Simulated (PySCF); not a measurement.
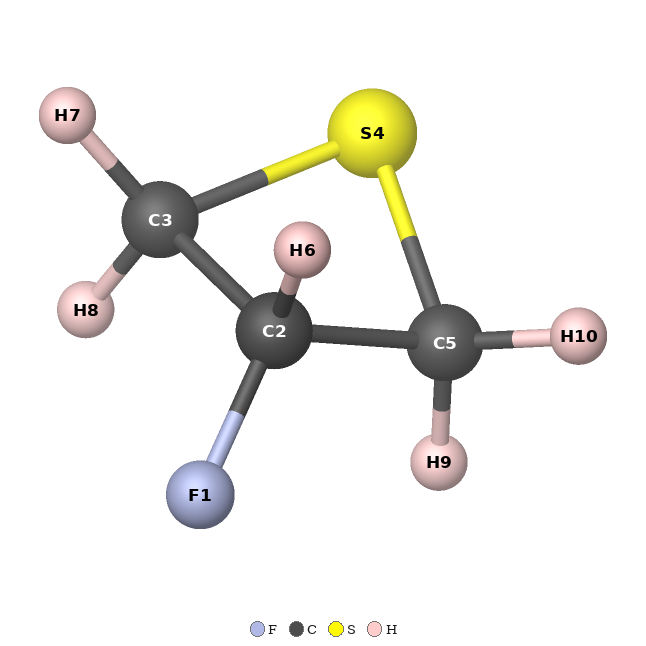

Computed geometry: PBE0-D3(BJ)/def2-SVP optimisation. No frequency run is at hand to confirm it as a minimum. Method: B3LYP/pcJ-1 indirect spin-spin coupling, non-relativistic, gas phase (PySCF 2.14.0). Isotopes: 13C, 19F, 1H, 33S.

Give the spin–spin coupling constants of these pairs, with the number of bonds between them: F1/C2, F1/C3, F1/C5, F1/H6, F1/H9, F1/H7, F1/S4, F1/H10, F1/H8.

```csv
pair,bonds apart,J (Hz)
"F1, C2",1,−283.2
"F1, C3",2,22.7
"F1, C5",2,22.6
"F1, H6",2,61.1
"F1, H9",3,14.4
"F1, H7",3,1.3
"F1, S4",3,−20.9
"F1, H10",3,1.3
"F1, H8",3,14.4
```

Density functionals are unreliable for couplings to fluorine, so those rows may be far off.

Timing: the B3LYP/pcJ-1 indirect spin-spin coupling run behind this (10 atoms in its input) took 14 s of wall time on one thread (processor not recorded).
